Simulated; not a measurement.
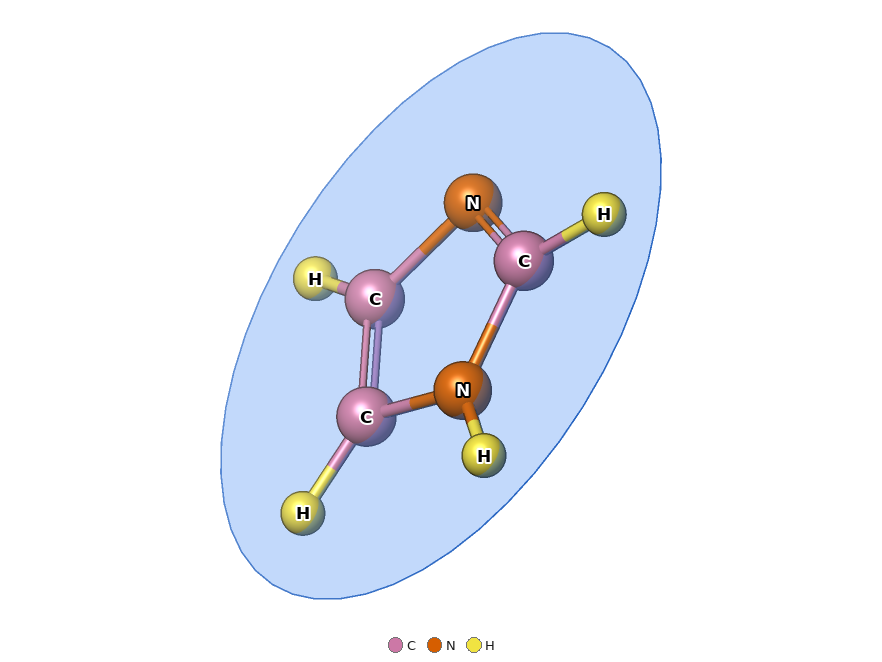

All proper rotation axes (lines) and mirror planes (discs) of the structure are drawn in. Distant atoms are faded towards the background colour. Computed geometry: PBE0-D4/def2-TZVP optimisation.

**Name the symmetry elements and the point group.**

It has 1 mirror plane. Point group Cs. The group has 2 operations. The geometry is achiral, and symmetry allows a dipole moment.

Cost: a run of the PBE0-D4/def2-TZVP relaxation behind this (9 atoms in its input) needed 12 s of wall time on 4 threads of Intel Xeon Platinum 8259CL. The host was shared, and the program was a development build.
